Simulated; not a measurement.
## MgI2/MgI2 (1T bilayer): band gap by G0W0 on PBE

Wanted: the fundamental gap of MgI2/MgI2 (1T bilayer) with a many-body correction, and what it costs.

Program: an electronic-structure code. Level of theory: PBE, then G0W0 on it, plane waves, PAW. Results are calculated unless marked as measured.

## (1) Starting point

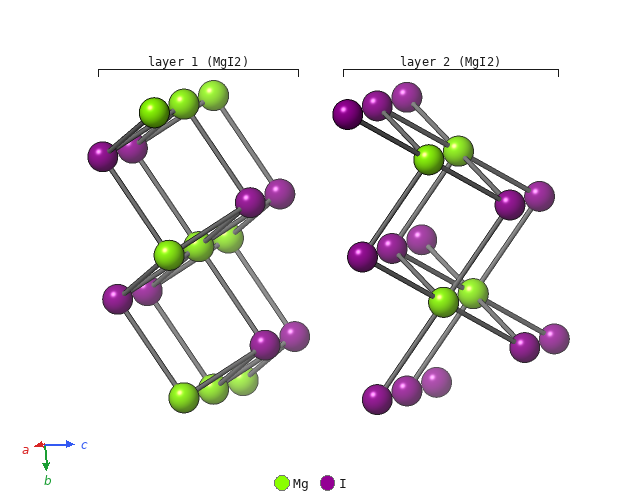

The starting structure, seen from the side, with the c axis across the page (magnesium green, iodine purple). 2×2×1 cells are drawn. Bonds to atoms that aren't drawn are left out. Some periodic images of atoms are drawn too.

The cell holds 6 atoms: 2 Mg and 4 I. Cell: a = 4.210 Å, b = 4.210 Å, c = 47.000 Å, α = 90.0°, β = 90.0°, γ = 120.0°. It derives from I2Mg1. Regions: layer 1 (MgI2), 3 atoms (1 Mg and 2 I); layer 2 (MgI2), 3 atoms (1 Mg and 2 I). Vacuum lies along c.

The start is a generated structure, not a measured one. At the settings of the band run the largest force is still 0.10 eV/Å. Spin-orbit coupling is left out unless a step names it. The default PAW set here is soft_2. Its files were made with PBE. The Coulomb interaction is cut off across the vacuum.

## (2) Relaxing the structure

A relaxation at this level of theory: leftover forces would pass straight into the levels.

This step: DFT, PBE-D3(BJ), plane waves, PAW.

Contents of input.yaml:

```yaml
crystal:
  lattice:
    - [4.21, 0.0, 0.0]
    - [-2.105, 3.6459669499, 0.0]
    - [0.0, 0.0, 47.0]
  atoms:
    - { symbol: Mg, position: [0.0, 0.0, 0.4304255319] }
    - { symbol: I, position: [0.3333333333, 0.6666666667, 0.4659574468] }
    - { symbol: I, position: [0.6666666667, 0.3333333333, 0.3948936171] }
    - { symbol: Mg, position: [0.6666666667, 0.3333333333, 0.5695744681] }
    - { symbol: I, position: [0.3333333333, 0.6666666667, 0.6051063829] }
    - { symbol: I, position: [0.0, 0.0, 0.5340425532] }
  periodic: [true, true, false]
kpoints:
  mp_grid: { grid: [6, 6, 1] }
hamiltonian:
  xc: pbe
  dispersion: d3bj
scf:
  occupations: { method: fermi_dirac, width: 0.02 }
relax:
  f_tol: 0.01
  max_steps: 100
  cell: {}
output:
  write_density: true
  write_potential: true
  elf: true
  volumetric_format: npy
```

Launch:

```console
$ dft run input.yaml --threads 4 --pin off --max-ram 17510MiB --backend cpu --events-out ev --progress --plain --runs-dir out
```

Numbers of over 12 decimals in the logs are rounded to 6 here.

What it wrote:

```text
Engine: dft, aarch64-unknown-linux-gnu
Pseudopotentials: kind: paw
Pseudopotential: Mg, paw, valence charge 10, recommended cutoff 420 eV (normal), Mg.paw
Pseudopotential: I, paw, valence charge 17, recommended cutoff 420 eV (normal), I.paw
Functional definition: PBE
  parameter kappa = 0.804
  parameter beta = 0.066725
  exchange = pbe_x(kappa = kappa, mu = beta*pi^2/3)
  correlation = pbe_c(beta = beta)
Crystal: 6 atoms, lattice volume = 721.427 Å³
Basis set: ecut = 420 eV, 13939 PW (Γ), exchange–correlation on 60×60×640 points (8 copies of the dense FFT grid, shifted against one another)
Bands: 53, of which v1, the nominal top of the filled ones, is band 44 counted from 1 (43 counted from 0)
Symmetry: 6 space group operations
Space group: P3m1 (ITA 156), of the structure as read, at distance tolerance 9.0e-5 Å
k-points: 7 of 36 (time reversal used)
Non-local potential: Mg, projectors of the file, l = 0: 3, l = 1: 2, l = 2: 1
Non-local potential: I, projectors of the file, l = 0: 2, l = 1: 2, l = 2: 2, l = 3: 2
PAW form: soft (Blöchl's): semilocal exchange-correlation on the pseudo side does not see the compensation charge
PAW one-centre angular grid: Mg, 110 points (default); XC on 64 Gauss nodes
PAW one-centre angular grid: I, 590 points (default); XC on 64 Gauss nodes
Initial density: superposition of atomic densities (neutral atoms: chi_scale 0, normalization atom), corrected by the library's trained network
Initial wavefunctions: pseudopotential atomic-orbital guess
Functional: x = pbe(κ = 0.804, μ = 0.219515), c = pbe(β = 0.066725)
SCF iter   1: F=—  HF=-33907.162812 eV  |F-HF|=—  |Δ(HF+E_count)|=         —  Δρ=4.82e-4  dr2=7.00e-3  ethr=1.77e-3  ⟨swp⟩=23.6  Hψ=2577  notcnv=0
preconditioner: auto → Resta (q_TF=auto, 1.921 Å⁻¹)  ε∞=1.6  [insulator: Δε(μ)=3.533 eV  Ē_g=9.864 eV  σ=0.020 eV  W_gap=1.00  n_scr=106 (ndim 8)  ℏωp=7.8 eV  f_vac=0.710  D(μ)=0.00/eV (n_scr^D=0)  ε∞_Penn≈1.6  vacuum switching on, ρ_ref=7.1e-3 e/Å³]
SCF iter   2: F=—  HF=-33907.159196 eV  |F-HF|=—  |Δ(HF+E_count)|=   3.62e-3  Δρ=3.06e-4  dr2=2.04e-3  ethr=7.95e-6  ⟨swp⟩=4.7  Hψ=951  notcnv=0  defer=25
SCF iter   3: F=—  HF=-33907.159108 eV  |F-HF|=—  |Δ(HF+E_count)|=   8.86e-5  Δρ=1.52e-4  dr2=2.73e-4  ethr=2.32e-6  ⟨swp⟩=3.0  Hψ=516  notcnv=0  defer=25
SCF iter   4: F=—  HF=-33907.159323 eV  |F-HF|=—  |Δ(HF+E_count)|=   2.15e-4  Δρ=5.59e-5  dr2=3.64e-5  ethr=3.10e-7  ⟨swp⟩=3.0  Hψ=551  notcnv=0  defer=25
SCF iter   5: F=—  HF=-33907.159177 eV  |F-HF|=—  |Δ(HF+E_count)|=   1.45e-4  Δρ=1.68e-5  dr2=2.18e-6  ethr=4.13e-8  ⟨swp⟩=2.9  Hψ=509  notcnv=0  defer=25
SCF iter   6: F=—  HF=-33907.159181 eV  |F-HF|=—  |Δ(HF+E_count)|=   3.88e-6  Δρ=5.11e-6  dr2=6.25e-7  ethr=2.48e-9  ⟨swp⟩=3.0  Hψ=651  notcnv=0  defer=25
SCF iter   7: F=-33907.159182 eV  HF=-33907.159182 eV  |F-HF|=1.85e-7  |Δ(HF+E_count)|=   2.07e-7  Δρ=2.41e-6  dr2=9.47e-8  ethr=1.14e-10  ⟨swp⟩=12.0  Hψ=3020  notcnv=0
SCF 1 converged in 7 iterations: F = -33907.159182 eV  dr2 = 9.47e-8
  greatest PAW one-centre occupation: 1.000 electrons in one spin orbital (limit 2), on the Mg atom at site 0 (counted from 0), in its partial waves of l = 0
relax step   1: F+E_penalty+E_count = -33907.15918176 eV  Δ(F+E_penalty+E_count) = +0.000e0 eV  max|allowed force component| = 2.252e-1 eV/Å  Δτ_max = 0.0000 Å  P = -1.632 N/m  Ω = 721.427 Å³  fix = [c, alpha, beta]  reactions: c -0.000 N/m  (7 SCF iters, dr2 threshold 1.00e-7 eV, accepted)
[...]
relax step   2: F+E_penalty+E_count = -33907.18720543 eV  Δ(F+E_penalty+E_count) = -2.802e-2 eV  max|allowed force component| = 1.763e-1 eV/Å  Δτ_max = 0.1927 Å  P = -0.591 N/m  Ω = 711.602 Å³  energy of the carried Pulay correction = +2.362e-4 eV  fix = [c, alpha, beta]  reactions: c -0.000 N/m  (7 SCF iters, dr2 threshold 6.00e-7 eV, accepted)
[...]
relax step   3: F+E_penalty+E_count = -33907.19915951 eV  Δ(F+E_penalty+E_count) = -1.195e-2 eV  max|allowed force component| = 7.466e-2 eV/Å  Δτ_max = 0.0304 Å  P = -0.582 N/m  Ω = 706.940 Å³  energy of the carried Pulay correction = +3.494e-4 eV  fix = [c, alpha, beta]  reactions: c -0.000 N/m  (5 SCF iters, dr2 threshold 6.00e-7 eV, accepted)
[...]
relax step   4: F+E_penalty+E_count = -33907.20681008 eV  Δ(F+E_penalty+E_count) = -7.651e-3 eV  max|allowed force component| = 1.665e-2 eV/Å  Δτ_max = 0.0259 Å  P = -0.121 N/m  Ω = 695.589 Å³  energy of the carried Pulay correction = +6.282e-4 eV  fix = [c, alpha, beta]  reactions: c -0.000 N/m  (6 SCF iters, dr2 threshold 3.48e-7 eV, accepted)
[...]
relax step   5: F+E_penalty+E_count = -33907.20711948 eV  Δ(F+E_penalty+E_count) = -3.094e-4 eV  max|allowed force component| = 6.398e-3 eV/Å  Δτ_max = 0.0107 Å  P = +0.023 N/m  Ω = 693.854 Å³  energy of the carried Pulay correction = +6.712e-4 eV  fix = [c, alpha, beta]  reactions: c +0.000 N/m  (6 SCF iters, dr2 threshold 1.73e-8 eV, accepted)
[...]
relax step   6: F+E_penalty+E_count = -33907.20642182 eV  Δ(F+E_penalty+E_count) = +6.977e-4 eV  max|allowed force component| = 6.392e-3 eV/Å  Δτ_max = 0.0000 Å  P = +0.024 N/m  Ω = 693.854 Å³  fix = [c, alpha, beta]  reactions: c +0.000 N/m  stress off target by 2.43e-2 N/m on what of the cell is left free  SCF on the basis re-selected at this cell (its energy is not comparable with the rows above)  (6 SCF iters)
basis re-selected at this cell: Δ(F+E_penalty+E_count) = +6.977e-4 eV, ΔP = +0.001 N/m vs the last step (what re-selecting the basis moved, of the pressure what is left beyond the Pulay correction that the steps carried, after the strain that the cell walked since its last selection, with what the two solves' SCF thresholds leave and, on support functions, any second-order correction that the steps lacked; it is no m [...]
SCF converged after 6 iterations
Free energy (F): -33907.206422 eV
Harris-Foulkes:  -33907.206422 eV  (|F-HF|=4.37e-10)
Internal energy: -33907.206422 eV  (E = F + TS)
E sigma→0 (E₀):  -33907.206422 eV
Fermi energy:    -4.557179 eV
--- Per-component energies (eV) ---
  E_band       = -3232.826623
  E_kinetic    = 908.168513
  E_local      = -363535.827413  (includes V_loc(G=0)·N_el)
  E_nonlocal   = -171.205538
  E_hartree    = 180941.628903
  E_xc         = -570.587611
  E_vxc        = -589.711928  (∫ρ·V_xc dr)
  E_paw        = -19852.594348  (= ΣΔE_a)
  E_vpaw       = -1727.507869  (= ΣTr[D̂ρ^β])
  E_aug_tail   = -0.000062  (compensation charges beyond the density's cutoff)
  E_ewald      = 168374.851925
  E_disp       = -1.640791  (pairwise vdW)
  E_smearing   = -0.000000  (= −TS)
  E_closure    = -0.000000  (closes the sum)
  Σ components = -33907.206422   (vs F -33907.206422, Δ=0.00e0)
--- Forces (eV/Å), atoms counted from 1 ---
  atom   1  Mg    -0.00000000    -0.00000000     0.00008645
  atom   2  I      0.00000000     0.00000000     0.00333489
  atom   3  I      0.00000000    -0.00000000    -0.00630814
  atom   4  Mg    -0.00000000     0.00000000    -0.00034757
  atom   5  I     -0.00000000    -0.00000000     0.00639220
  atom   6  I      0.00000000     0.00000000    -0.00315810
  max |Σ_I F_I| component: 2.66e-7 eV/Å
--- 2D stress c σ (N/m, compression-positive) ---
        0.024344      -0.000000       0.000000
        0.000000       0.024344       0.000000
        0.000000       0.000000       0.000000
  P = ½ c Tr σ = 0.0243 N/m
--- Band table (eV; the first three rows and the last of 7) ---
  k-point 0: bands = [... 40 lower, -6.3807, -6.3807, -6.3267, -6.3267, -2.3711, -1.8831 (-1.8831°), -1.4305 (-1.4305°), -1.3670 (-1.3670°), ... 5 higher]
  k-point 1: bands = [... 40 lower, -6.8931, -6.6037, -6.4894, -6.4055, -1.6281 (-1.6281°), -1.5067 (-1.5067°), -0.8410 (-0.8410°), -0.7258 (-0.7258°), ... 5 higher]
  k-point 2: bands = [... 40 lower, -7.0812, -6.8007, -6.7604, -6.6450, -2.3236, -2.2040, -0.9828, -0.7622, ... 5 higher]
  k-point 6: bands = [... 40 lower, -7.3518, -7.1724, -7.1647, -6.9948, -1.9717, -1.9148, -0.2633, 0.0119, ... 5 higher]
  ° read free of the cell's end (the report's vacuum.weakly_bound_levels)
--- Relaxed structure (5 steps of the walk, 5 accepted, 1 SCFs on fresh bases) ---
  F+E_penalty+E_count = -33907.20642182 eV   max|allowed force component| = 6.392e-3 eV/Å   (the final SCF, on the basis selected at the relaxed cell)
  cell:  # Å, volume = 693.8539 Å³
    - [4.128761, 0.0, 0]
    - [-2.064381, 3.575612, 0]
    - [0, 0, 47.0]
  atoms:
    - { symbol: Mg, position: [-4.648018537903446e-18, 0, 0.427178] }
    - { symbol: I, position: [0.333333, 0.666667, 0.462856] }
    - { symbol: I, position: [0.666667, 0.333333, 0.391435] }
    - { symbol: Mg, position: [0.666667, 0.333333, 0.572818] }
    - { symbol: I, position: [0.333333, 0.666667, 0.608565] }
    - { symbol: I, position: [4.443557992132829e-18, 0, 0.537147] }
```

Elapsed: 42 s, on 4 threads of Arm Neoverse V1, shared host; peak memory 1.2 GiB; 2.7 min of CPU time.

The steps of the relaxation:

| step | energy less that of the first step (eV) | largest force component (eV/Å) | volume (Å³) |
| --- | --- | --- | --- |
| 1 | 0.0000 | 0.2252 | 721.43 |
| 2 | -0.0280 | 0.1763 | 711.60 |
| 3 | -0.0400 | 0.0747 | 706.94 |
| 4 | -0.0476 | 0.0166 | 695.59 |
| 5 | -0.0479 | 0.0064 | 693.85 |
| 6* | -0.0472 | 0.0064 | 693.85 |

Relaxation steps marked * repeat the geometry before them on a plane-wave basis chosen anew for their cell, so energy and pressure can jump there.

Forces are held to the 6 operations that the run works with; a distortion that breaks them can't arise in this run.

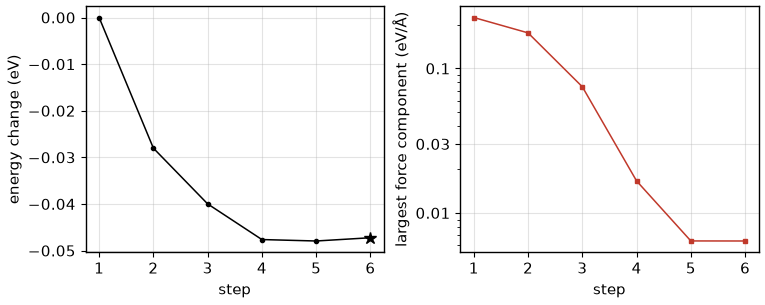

Energy and largest force along the relaxation. Stars mark steps on a basis chosen anew.

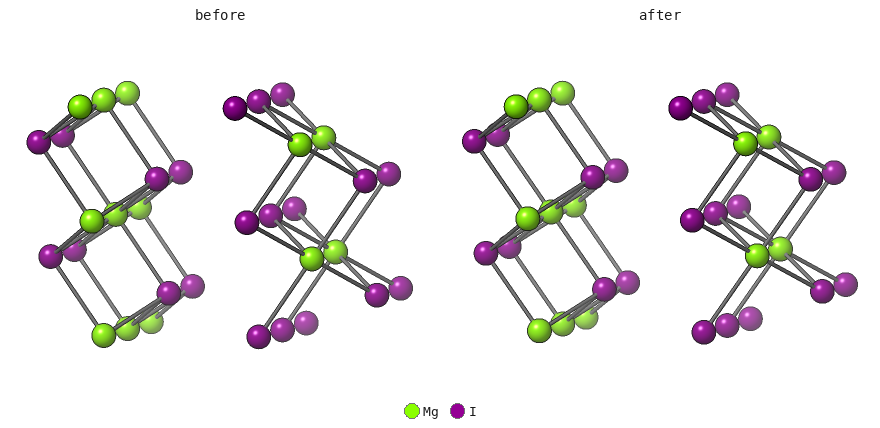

The structure before and after the relaxation, drawn at the same scale. Bonds to atoms that aren't drawn are left out.

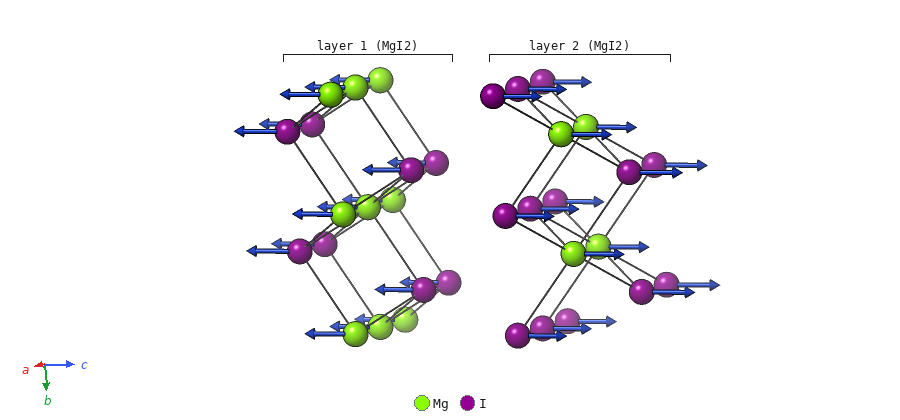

Displacements in the relaxation, exaggerated, measured against the changing cell; the longest in the cell stands for 0.16 Å. Bonds to atoms that aren't drawn are left out. 2×2×1 cells are drawn. Some periodic images of atoms are drawn too.

```
cell as run  before  after  change
      a (Å)   4.210  4.129  -1.9 %
      b (Å)   4.210  4.129  -1.9 %
```

The atoms that moved most (Å, along periodic axes as changes of fractional coordinates times the final cell, across vacuum about the mean position):

```
atom     dx     dy      dz  length
  I5  0.000  0.000   0.163   0.163
  I3  0.000  0.000  -0.163   0.163
 Mg1  0.000  0.000  -0.153   0.153
 Mg4  0.000  0.000   0.152   0.152
  I6  0.000  0.000   0.146   0.146
  I2  0.000  0.000  -0.146   0.146
```

Final coordinates:

```cif
data_structure
_symmetry_space_group_name_H-M 'P 1'
_symmetry_Int_Tables_number 1
_cell_length_a 4.1288
_cell_length_b 4.1288
_cell_length_c 47.0000
_cell_angle_alpha 90.000
_cell_angle_beta 90.000
_cell_angle_gamma 120.000
_cell_volume 693.85
loop_
_atom_site_label
_atom_site_type_symbol
_atom_site_fract_x
_atom_site_fract_y
_atom_site_fract_z
_atom_site_occupancy
Mg1 Mg 0.00000 0.00000 0.42718 1
I2 I 0.33333 0.66667 0.46286 1
I3 I 0.66667 0.33333 0.39144 1
Mg4 Mg 0.66667 0.33333 0.57282 1
I5 I 0.33333 0.66667 0.60857 1
I6 I 0.00000 0.00000 0.53715 1
```

## (3) The PBE band structure

Levels along a band path, at the cheap level, show where the edges lie and whether the meshes to come will hold them.

This step: DFT, PBE, plane waves, PAW.

The cell differs from the one that the last finished run ended in (c 47.000 → 43.600 Å).

Contents of input.yaml:

```yaml
crystal:
  lattice:
    - [4.1287612914, 0.0, 0.0]
    - [-2.0643806457, 3.5756121646, 0.0]
    - [0.0, 0.0, 43.6]
  atoms:
    - { symbol: Mg, position: [0.0, 0.0, 0.4214988166] }
    - { symbol: I, position: [0.3333333333, 0.6666666667, 0.4599594424] }
    - { symbol: I, position: [0.6666666667, 0.3333333333, 0.382969113] }
    - { symbol: Mg, position: [0.6666666667, 0.3333333333, 0.5784963122] }
    - { symbol: I, position: [0.3333333333, 0.6666666667, 0.617030887] }
    - { symbol: I, position: [0.0, 0.0, 0.5400439297] }
  periodic: [true, true, false]
kpoints:
  mp_grid: { grid: [6, 6, 1] }
  band_path:
    path:
      - [0, 0, 0]
      - [0.5, 0, 0]
      - [0.3333333333333, 0.3333333333333, 0]
      - [0, 0, 0]
    npoints: 10
hamiltonian:
  xc: pbe
scf:
  occupations: { method: fermi_dirac, width: 0.02 }
  n_extra_bands: 6
output:
  eigenvalues: true
  forces: true
  stress: true
  write_density: true
  write_potential: true
  elf: true
  volumetric_format: npy
```

What it wrote:

```text
[...]
Crystal: 6 atoms, lattice volume = 643.660 Å³
Basis set: ecut = 420 eV, 12409 PW (Γ), exchange–correlation on 60×60×600 points (8 copies of the dense FFT grid, shifted against one another)
Bands: 50, of which v1, the nominal top of the filled ones, is band 44 counted from 1 (43 counted from 0)
Symmetry: 6 space group operations
[...]
k-points: 7 of 36 (time reversal used)
[...]
SCF iter   1: F=—  HF=-33905.568714 eV  |F-HF|=—  |Δ(HF+E_count)|=         —  Δρ=5.10e-4  dr2=5.07e-3  ethr=1.77e-3  ⟨swp⟩=23.7  Hψ=2429  notcnv=0
[...]
SCF iter   7: F=-33905.565626 eV  HF=-33905.565626 eV  |F-HF|=1.52e-7  |Δ(HF+E_count)|=   1.92e-7  Δρ=1.85e-6  dr2=6.15e-8  ethr=1.14e-10  ⟨swp⟩=27.0  Hψ=3378  notcnv=0
SCF 1 converged in 7 iterations: F = -33905.565626 eV  dr2 = 6.15e-8
[...]
NSCF: frozen V_eff on 31 k-points
WARN: The input density's exchange-correlation potential varies sharply where the density is thin. Do not read a vacuum level from v_tot or v_xc, or from such a field of the output density. On a cell that repeats whose density bears no net charge and no dipole along the vacuum's axis use v_es (v_loc + v_h of the components); under efield.dipole_correction with no amplitude use v_es + v_field, which holds any external [...]
SCF converged after 7 iterations
Free energy (F): -33905.565626 eV
[...]
Internal energy: -33905.565626 eV  (E = F + TS)
E sigma→0 (E₀):  -33905.565626 eV
Fermi energy:    -4.556999 eV
[...]
--- Forces (eV/Å), atoms counted from 1 ---
  atom   1  Mg     0.00000000     0.00000000    -0.02658483
  atom   2  I      0.00000000     0.00000000    -0.00648231
  atom   3  I      0.00000000     0.00000000    -0.10239486
  atom   4  Mg    -0.00000000     0.00000000     0.02614076
  atom   5  I      0.00000000     0.00000000     0.10266124
  atom   6  I      0.00000000     0.00000000     0.00669009
  max |Σ_I F_I| component: 3.01e-5 eV/Å
--- 2D stress c σ (N/m, compression-positive) ---
        1.945638       0.000000       0.000000
        0.000000       1.945638       0.000000
        0.000000       0.000000       0.000000
  P = ½ c Tr σ = 1.9456 N/m
--- Band table (eV; the first three rows and the last of 7) ---
  k-point 0: bands = [... 40 lower, -6.3805, -6.3805, -6.3266, -6.3266, -2.3709, -1.8828 (-1.8828°), -1.4303 (-1.4303°), -1.3668 (-1.3668°), ... 2 higher]
  k-point 1: bands = [... 40 lower, -6.8930, -6.6036, -6.4892, -6.4054, -1.6279 (-1.6279°), -1.5064 (-1.5064°), -0.8404 (-0.8405°), -0.7249 (-0.7250°), ... 2 higher]
  k-point 2: bands = [... 40 lower, -7.0811, -6.8005, -6.7602, -6.6448, -2.3234, -2.2038, -0.9826, -0.7620, ... 2 higher]
  k-point 6: bands = [... 40 lower, -7.3516, -7.1721, -7.1646, -6.9946, -1.9716, -1.9145, -0.2631, 0.0122, ... 2 higher]
  ° read free of the cell's end (the report's vacuum.weakly_bound_levels)
```

It took 22 s on 4 threads; peak memory 1.4 GiB; 87 s of CPU time.

In the SCF lines HF is the Harris–Foulkes energy and dr2 the Hartree energy of the density residual, in eV; the loop may stop once dr2 is under the threshold and the program's other checks hold. Hψ counts applications of the Hamiltonian.

This step gave:

| Item | Value |
| --- | --- |
| filled bands | 44 |
| gap | 3.545 eV |
| valence top at | Γ |
| conduction bottom at | M |
| least direct gap | 3.956 eV |
| cell height | 43.6 Å |
| thickness between outer atoms | 10.21 Å |
| ionisation potential (top face) | 6.329 eV |
| electron affinity (top face) | 2.784 eV |

The gap is indirect, with the least direct gap 0.41 eV higher.

Electronic bands along the path, in eV, zero at the top of the highest nominally filled band:

```
point  band 41  band 42  band 43  band 44  band 45  band 46  band 47  band 48
    Γ    -0.05    -0.05     0.00     0.00     3.96     4.44     4.90     4.96
    M    -0.87    -0.66    -0.57    -0.44     3.54     3.69     5.27     5.36
    K    -1.03    -0.85    -0.84    -0.67     4.35     4.41     6.06     6.34
    Γ    -0.05    -0.05     0.00     0.00     3.96     4.44     4.90     4.96
```

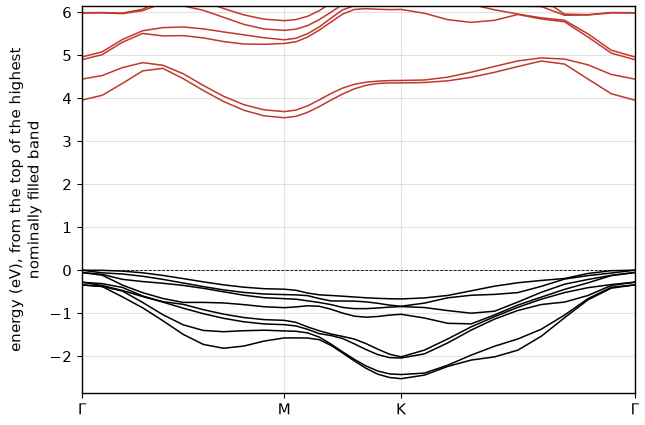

Electronic bands along the path; lines of filled and empty bands in two colours.

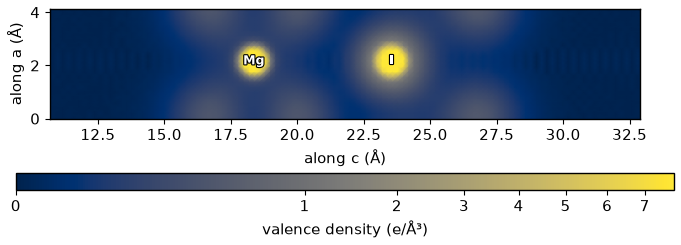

Valence density in the ca plane at fractional y = 0.000, with atoms of Mg and I within 0.2 Å of it. It is the smooth field of the valence electrons, not physical close to the nuclei. The map starts off the cell's origin, so that atoms lie inside it. The colour scale is stretched toward low values. The far vacuum is left out of the map.

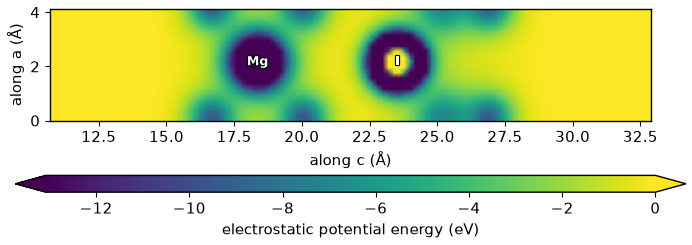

Electrostatic potential energy in the ca plane at fractional y = 0.000, with atoms of Mg and I within 0.2 Å of it. With pseudopotentials it is smooth inside the atoms' cores, unlike the true potential. The map starts off the cell's origin, so that atoms lie inside it. The far vacuum is left out of the map.

(Continued in part 2 of 2.)

[Paths, hosts, dates, memory and timing lines, banners, echoed tables and standing remarks are left out of the program output.]

[Logs are printed without paths, hosts, clocks, repeated set-up lines and the standing remarks that a program may print on its own settings, such as how far it seeks lower states.]

[Runs of the session that timed out or met a known fault of the program may be left out.]

[Cells called generated may have been cut or substituted from an entry of the Crystallography Open Database or the Materials Project.]

[Hosts, paths, dates, database ids (printed as entryN), source tags and the programs' standing remarks are cut or masked in the printed files.]
